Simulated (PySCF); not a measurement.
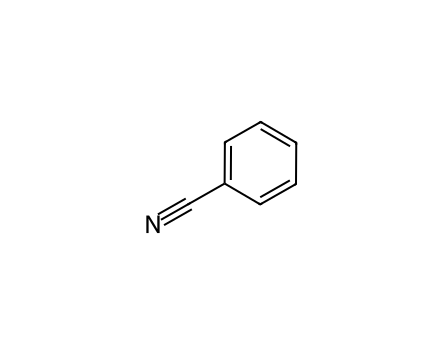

The drawing above gives the connectivity. The geometry was computed by an optimisation with PBE0-D3(BJ)/def2-SVP. No frequency run is at hand to confirm it as a minimum.

Describe the 3D structure.

Formula C7H5N. As SMILES it reads `N#Cc1ccccc1`. Independent rings (smallest set): 1 of 6 members, 1 of them aromatic. Among its groups: nitrile. This geometry has C2v symmetry. All atoms lie on one plane. Coordination: 1 C linear; 6 C trigonal planar.

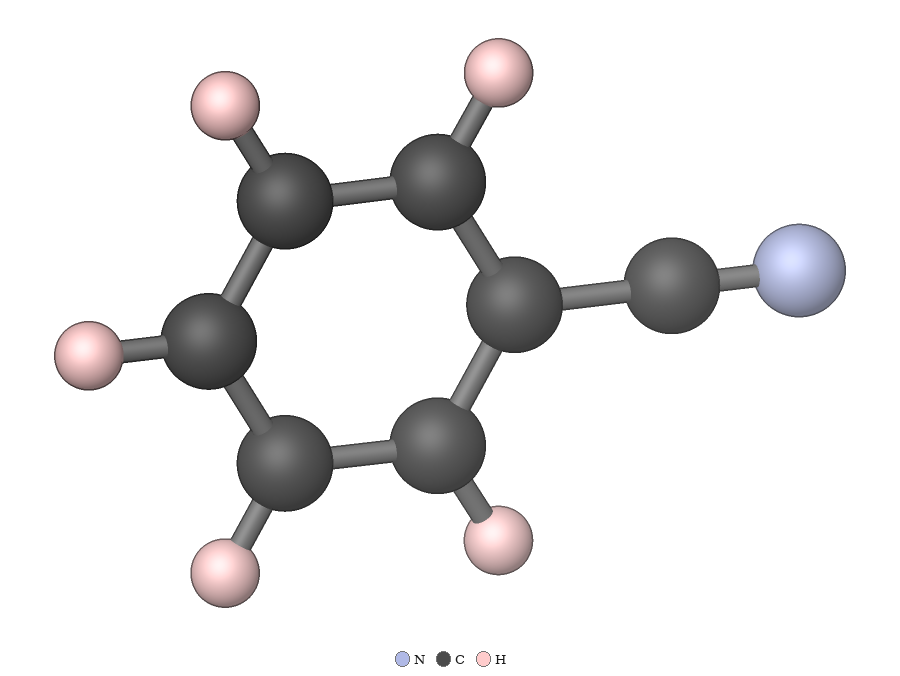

Cost: the PBE0-D3(BJ)/def2-SVP geometry optimisation behind this (13 atoms in its input) took 24 s of wall time on one thread (processor not recorded).
